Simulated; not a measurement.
# Layer-resolved density of states of 2H-TiI₂ bilayer, 2H (AA')

The density of states of 2H-TiI₂ bilayer, 2H (AA'), projected onto the atoms of each layer (PBE-D3(BJ), 12 × 12 k-points in the plane). Symbols along the top name the layers, the dashed line is the valence edge. The brightest or darkest 1 % of values share one colour.

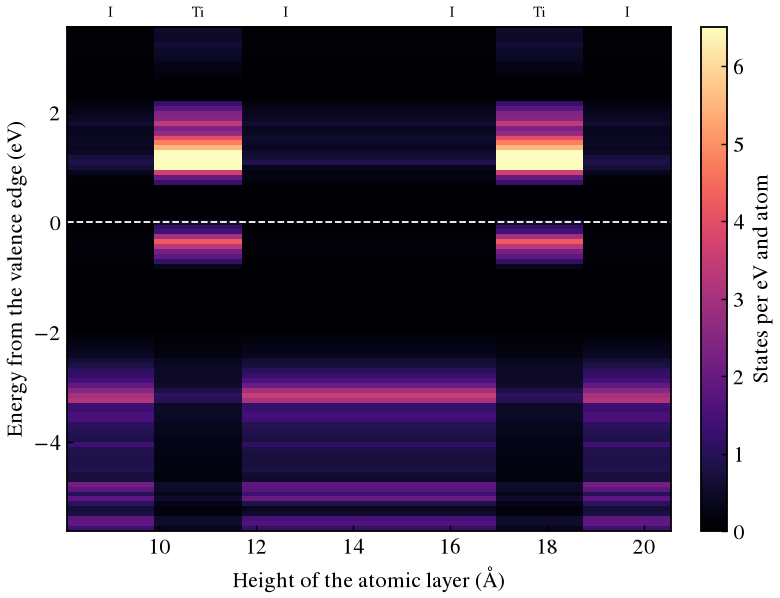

On this mesh of k-points the gap is 0.54 eV, and no layer has states in it. In the top 1 eV of the valence band the Ti layers at 10.8 and 17.9 Å have the most states per atom (1.60 per eV), in the lowest 1 eV of the conduction band the Ti layers at 10.8 and 17.9 Å (4.59). Only some of the empty bands were computed, so the map stops below the last of them and may lack states near its top. Spin–orbit coupling is left out. The sheet is a model: the run doesn't tell whether it can be made.

Run time: 23 s on 4 threads of Intel Xeon Platinum 8488C (Sapphire Rapids), shared host (SCF, bands and DOS, PBE-D3(BJ), TiI2, 6 atoms, k-mesh 12×12×1, cutoff 420 eV).
